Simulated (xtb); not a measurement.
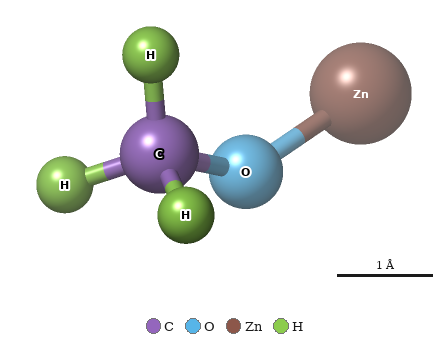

The input geometry (ball-and-stick view, seen at a tilt). Sticks mark near contacts.

**Geometry relaxation, with input and output: CH3OZn (part 1 of 4)**

- system: CH3OZn, multiplicity 2, SMILES C[O][Zn]
- method: GFN1-xTB, ALPB solvent toluene (xtb 6.7.1)

### Input
```python
import subprocess
from rdkit import Chem
from rdkit.Chem import AllChem

mol = Chem.AddHs(Chem.MolFromSmiles("C[O][Zn]"))
AllChem.EmbedMolecule(mol, randomSeed=779)
Chem.MolToXYZFile(mol, "embedded.xyz")
run = subprocess.run(["xtb", "embedded.xyz", "--gfn", "1", "--alpb", "toluene", "-u", "1", "--pop", "--dipole", "-o", "tight", "-P", "1"], capture_output=True, text=True)
print(run.stdout)
```

### File embedded.xyz
```
6

C     -0.512492    0.015789    0.006248
O      0.784054   -0.460310   -0.009808
Zn     2.377660    0.090294   -0.000476
H     -0.987735   -0.275203    0.959275
H     -1.065389   -0.475022   -0.821812
H     -0.596098    1.104453   -0.133427
```

Launch command:
```bash
python job.py
```

### Output
```
* xtb version 6.7.1
   ID    Z sym.   atoms
    1    6 C      1
    2    8 O      2
    3   30 Zn     3
    4    1 H      4-6

           -------------------------------------------------
          |                Calculation Setup                |
           -------------------------------------------------

          program call               : xtb embedded.xyz --gfn 1 --alpb toluene -u 1 --pop --dipole -o tight -P 1
          coordinate file            : embedded.xyz
          omp threads                :                     1

           -------------------------------------------------
          |                 G F N 1 - x T B                 |
           -------------------------------------------------

      * Hamiltonian:
        H0-scaling (s, p, d)           1.850000    2.250000    2.000000
        zeta-weighting                 0.000000
      * Dispersion:
        s8                             2.400000
        a1                             0.630000
        a2                             5.000000
        s9                             0.000000
      * Repulsion:
        kExp                           1.500000
        rExp                           1.000000
      * Coulomb:
        alpha                          2.000000
        third order                    atomic
        anisotropic                    false
      * Halogen bond correction:
        rad-scale                      1.300000
        damping                        0.440000

      * Solvation model:               ALPB
        Solvent                        toluene
        Parameter file                 internal GFN1-xTB/ALPB
        Dielectric constant                2.3741E+00
        Reference state                gsolv [1 M gas/solution]
        Free energy shift                  3.5550E-03 Eh       2.2308E+00 kcal/mol
        Temperature                        2.9815E+02 K
        Density                            8.6700E-01 kg/L
        Solvent mass                       9.2140E+01 g/mol
        Interaction kernel             P16
        Born radius scaling (c1)           1.4996E+00
        Born radii integrator          GBOBC
        Born offset                        0.0000E+00 a0       0.0000E+00 AA
        H-bond correction              false
        Ion screening                  false
        Surface tension                    1.0000E-05 Eh       1.5569E+01 dyn/cm
        Grid points                               230 per atom

          ...................................................
          :                      SETUP                      :
          :.................................................:
          :  # basis functions                  18          :
          :  # atomic orbitals                  18          :
          :  # shells                           12          :
          :  # electrons                        15          :
          :  # halogen bonds                     0          :
          :  max. iterations                   250          :
          :  Hamiltonian                  GFN1-xTB          :
          :  restarted?                      false          :
          :  GBSA solvation                   true          :
          :  PC potential                    false          :
          :  electronic temp.          300.0000000     K    :
          :  accuracy                    1.0000000          :
          :  -> integral cutoff          0.2500000E+02      :
          :  -> integral neglect         0.1000000E-07      :
          :  -> SCF convergence          0.1000000E-05 Eh   :
          :  -> wf. convergence          0.2000000E-04 e    :
          :  Broyden damping             0.4000000          :
          :  net charge                          0          :
          :  unpaired electrons                  1          :
          ...................................................

 iter      E             dE          RMSdq      gap      omega  full diag
   1     -9.2247311 -0.922473E+01  0.663E+00    5.20       0.0  T
   2     -9.2485431 -0.238120E-01  0.400E+00    5.13       1.0  T
   3     -9.2487002 -0.157089E-03  0.941E-01    5.07       1.0  T
   4     -9.2494666 -0.766432E-03  0.180E-01    5.11       1.0  T
   5     -9.2495857 -0.119107E-03  0.306E-02    5.10       1.3  T
   6     -9.2495889 -0.317805E-05  0.208E-03    5.10      19.6  T
   7     -9.2495889 -0.110262E-07  0.342E-04    5.10     119.3  T
   8     -9.2495889 -0.294756E-09  0.373E-05    5.10    1093.5  T
   9     -9.2495889 -0.454747E-12  0.788E-06    5.10    5180.6  T

   *** convergence criteria satisfied after 9 iterations ***

         #    Occupation            Energy/Eh            Energy/eV
      -------------------------------------------------------------
         1        2.0000           -0.7259575             -19.7543
         2        2.0000           -0.6196555             -16.8617
         3        2.0000           -0.5474420             -14.8967
         4        2.0000           -0.5428170             -14.7708
         5        2.0000           -0.5344137             -14.5421
         6        2.0000           -0.4359149             -11.8618
         7        2.0000           -0.4218643             -11.4795
         8        1.0000           -0.3479389              -9.4679 (HOMO)
         9                         -0.1605893              -4.3699 (LUMO)
        10                         -0.1472016              -4.0056
        11                         -0.1045315              -2.8444
        12                         -0.0473477              -1.2884
        13                         -0.0446536              -1.2151
       ...                                ...                  ...
        18                          0.4214332              11.4678
      -------------------------------------------------------------
                  HL-Gap            0.1873496 Eh            5.0980 eV
             Fermi-level           -0.3195828 Eh           -8.6963 eV

 SCC (total)                   0 d,  0 h,  0 min,  0.003 sec
 SCC setup                      ...        0 min,  0.000 sec (  6.926%)
 Dispersion                     ...        0 min,  0.000 sec (  0.641%)
 classical contributions        ...        0 min,  0.000 sec (  0.184%)
 integral evaluation            ...        0 min,  0.001 sec ( 17.902%)
 iterations                     ...        0 min,  0.001 sec ( 37.843%)
 molecular gradient             ...        0 min,  0.001 sec ( 30.416%)
 printout                       ...        0 min,  0.000 sec (  5.692%)

         :::::::::::::::::::::::::::::::::::::::::::::::::::::
         ::                     SUMMARY                     ::
         :::::::::::::::::::::::::::::::::::::::::::::::::::::
         :: total energy              -9.187156514162 Eh    ::
         :: w/o Gsasa/hb/shift        -9.182258237035 Eh    ::
         :: gradient norm              0.070118782895 Eh/a0 ::
         :: HOMO-LUMO gap              5.098042015786 eV    ::
         ::.................................................::
         :: SCC energy                -9.249588939146 Eh    ::
         :: -> electrostatic           0.066329676343 Eh    ::
         :: -> Gsolv                  -0.013309881888 Eh    ::
         ::    -> Gelec               -0.008411604761 Eh    ::
         ::    -> Gsasa               -0.008453257221 Eh    ::
         ::    -> Ghb                  0.000000000000 Eh    ::
         ::    -> Gshift               0.003554980094 Eh    ::
         :: repulsion energy           0.063628033967 Eh    ::
         :: dispersion energy         -0.001195608984 Eh    ::
         :: halogen bond corr.         0.000000000000 Eh    ::
         :: add. restraining           0.000000000000 Eh    ::
         :: total charge               0.000000000000 e     ::
         :::::::::::::::::::::::::::::::::::::::::::::::::::::

      -----------------------------------------------------------
     |                   =====================                   |
     |                        A N C O P T                        |
     |                   =====================                   |
     |               Approximate Normal Coordinate               |
     |                Rational Function Optimizer                |
      -----------------------------------------------------------

          ...................................................
          :                      SETUP                      :
          :.................................................:
          :   optimization level             tight          :
          :   max. optcycles                   200          :
          :   ANC micro-cycles                  20          :
          :   degrees of freedom                12          :
          :.................................................:
          :   RF solver                   davidson          :
          :   write xtbopt.log                true          :
          :   linear?                        false          :
          :   energy convergence         0.1000000E-05 Eh   :
          :   grad. convergence          0.8000000E-03 Eh/α :
          :   maximum RF displ.          1.0000000          :
          :   Hlow (freq-cutoff)         0.1000000E-01      :
          :   Hmax (freq-cutoff)         5.0000000          :
          :   S6 in model hess.         20.0000000          :
          ...................................................

generating ANC from exact Hessian ...
Using Lindh-Hessian (1995)
 Shifting diagonal of input Hessian by    0.0000000000000000
 Lowest  eigenvalues of input Hessian
    0.000000    0.000000    0.000000    0.000000    0.000000    0.000000
    0.035087    0.048542    0.096542    0.104055    0.125391    0.166172
    0.211789    0.411550    0.936871    1.065210    1.142098    1.760136
 Highest eigenvalues
    0.211789    0.411550    0.936871    1.065210    1.142098    1.760136

........................................................................
.............................. CYCLE    1 ..............................
........................................................................

 iter      E             dE          RMSdq      gap      omega  full diag
   1     -9.2495889 -0.924959E+01  0.170E-06    5.10       0.0  T
   2     -9.2495889 -0.142109E-13  0.254E-07    5.10  100000.0  T
   3     -9.2495889  0.124345E-13  0.680E-08    5.10  100000.0  T
     SCC iter.                  ...        0 min,  0.000 sec
     gradient                   ...        0 min,  0.001 sec
 * total energy  :    -9.1871565 Eh     change       -0.1740830E-12 Eh
   gradient norm :     0.0701188 Eh/α   predicted     0.0000000E+00 (-100.00%)
   displ. norm   :     0.1584994 α      lambda       -0.6936583E-02
   maximum displ.:     0.1270723 α      in ANC's #5, #3, #9, ...

........................................................................
.............................. CYCLE    2 ..............................
........................................................................

 iter      E             dE          RMSdq      gap      omega  full diag
   1     -9.2510993 -0.925110E+01  0.685E-02    5.21       0.0  T
   2     -9.2511010 -0.162803E-05  0.400E-02    5.21       1.0  T
   3     -9.2511009  0.368655E-07  0.710E-03    5.21       5.8  T
   4     -9.2511010 -0.827136E-07  0.271E-03    5.21      15.1  T
   5     -9.2511010 -0.178037E-07  0.270E-04    5.21     151.2  T
   6     -9.2511010 -0.180853E-09  0.293E-06    5.21   13935.7  T
   7     -9.2511010 -0.106581E-13  0.102E-06    5.21   39880.2  T
     SCC iter.                  ...        0 min,  0.001 sec
     gradient                   ...        0 min,  0.001 sec
 * total energy  :    -9.1924286 Eh     change       -0.5272094E-02 Eh
   gradient norm :     0.0538651 Eh/α   predicted    -0.3555425E-02 ( -32.56%)
   displ. norm   :     0.1769479 α      lambda       -0.6798123E-02
   maximum displ.:     0.0997937 α      in ANC's #9, #5, #7, ...

........................................................................
.............................. CYCLE    3 ..............................
........................................................................

 iter      E             dE          RMSdq      gap      omega  full diag
   1     -9.2526665 -0.925267E+01  0.156E-01    5.39       0.0  T
   2     -9.2526751 -0.860546E-05  0.787E-02    5.39       1.0  T
   3     -9.2526736  0.149792E-05  0.397E-02    5.39       1.0  T
   4     -9.2526773 -0.365105E-05  0.329E-03    5.39      12.4  T
   5     -9.2526773 -0.255261E-07  0.506E-04    5.39      80.7  T
   6     -9.2526773 -0.507654E-09  0.143E-05    5.39    2856.0  T
   7     -9.2526773 -0.440536E-12  0.394E-06    5.39   10363.0  T
     SCC iter.                  ...        0 min,  0.000 sec
     gradient                   ...        0 min,  0.001 sec
 * total energy  :    -9.1971447 Eh     change       -0.4716106E-02 Eh
   gradient norm :     0.0320900 Eh/α   predicted    -0.3505488E-02 ( -25.67%)
   displ. norm   :     0.1294166 α      lambda       -0.2792899E-02
   maximum displ.:     0.0766100 α      in ANC's #9, #12, #2, ...

........................................................................
.............................. CYCLE    4 ..............................
........................................................................

 iter      E             dE          RMSdq      gap      omega  full diag
   1     -9.2536725 -0.925367E+01  0.174E-01    5.51       0.0  T
   2     -9.2537028 -0.303030E-04  0.749E-02    5.52       1.0  T
   3     -9.2537086 -0.580541E-05  0.602E-02    5.51       1.0  T
   4     -9.2537153 -0.669869E-05  0.382E-03    5.51      10.7  T
   5     -9.2537153 -0.224282E-07  0.119E-03    5.51      34.3  T
   6     -9.2537153 -0.345442E-08  0.149E-05    5.51    2731.7  T
   7     -9.2537153 -0.103029E-11  0.354E-06    5.51   11517.6  T
     SCC iter.                  ...        0 min,  0.000 sec
     gradient                   ...        0 min,  0.001 sec
 * total energy  :    -9.1991061 Eh     change       -0.1961406E-02 Eh
   gradient norm :     0.0188138 Eh/α   predicted    -0.1419836E-02 ( -27.61%)
   displ. norm   :     0.0942720 α      lambda       -0.1117703E-02
   maximum displ.:     0.0558782 α      in ANC's #9, #12, #5, ...

........................................................................
.............................. CYCLE    5 ..............................
........................................................................

 iter      E             dE          RMSdq      gap      omega  full diag
   1     -9.2539672 -0.925397E+01  0.183E-01    5.58       0.0  T
   2     -9.2540134 -0.462004E-04  0.762E-02    5.59       1.0  T
   3     -9.2540376 -0.242614E-04  0.624E-02    5.58       1.0  T
   4     -9.2540444 -0.676428E-05  0.599E-03    5.59       6.8  T
   5     -9.2540445 -0.420647E-07  0.902E-04    5.59      45.2  T
   6     -9.2540445 -0.202212E-08  0.205E-05    5.59    1993.4  T
   7     -9.2540445 -0.258460E-11  0.424E-06    5.59    9637.1  T
     SCC iter.                  ...        0 min,  0.000 sec
     gradient                   ...        0 min,  0.001 sec
 * total energy  :    -9.1998518 Eh     change       -0.7457019E-03 Eh
   gradient norm :     0.0086068 Eh/α   predicted    -0.5638170E-03 ( -24.39%)
   displ. norm   :     0.0600144 α      lambda       -0.3146791E-03
   maximum displ.:     0.0320570 α      in ANC's #9, #12, #5, ...

........................................................................
.............................. CYCLE    6 ..............................
........................................................................

 iter      E             dE          RMSdq      gap      omega  full diag
   1     -9.2539822 -0.925398E+01  0.135E-01    5.60       0.0  T
   2     -9.2540093 -0.271462E-04  0.589E-02    5.62       1.0  T
   3     -9.2540304 -0.210740E-04  0.442E-02    5.61       1.0  T
   4     -9.2540337 -0.334987E-05  0.507E-03    5.61       8.0  T
   5     -9.2540338 -0.331130E-07  0.536E-04    5.61      76.2  T
   6     -9.2540338 -0.682157E-09  0.192E-05    5.61    2122.6  T
   7     -9.2540338 -0.173728E-11  0.587E-06    5.61    6955.0  T
     SCC iter.                  ...        0 min,  0.000 sec
     gradient                   ...        0 min,  0.001 sec
 * total energy  :    -9.2000626 Eh     change       -0.2107856E-03 Eh
   gradient norm :     0.0032027 Eh/α   predicted    -0.1579088E-03 ( -25.09%)
   displ. norm   :     0.0522509 α      lambda       -0.1211000E-03
   maximum displ.:     0.0363949 α      in ANC's #2, #9, #12, ...

........................................................................
.............................. CYCLE    7 ..............................
........................................................................
```

Time and hardware: the xtb run behind this (6 atoms in its input) took 0.29 s of wall time on one thread of Arm Neoverse V1. The host was shared, so the time is rough.
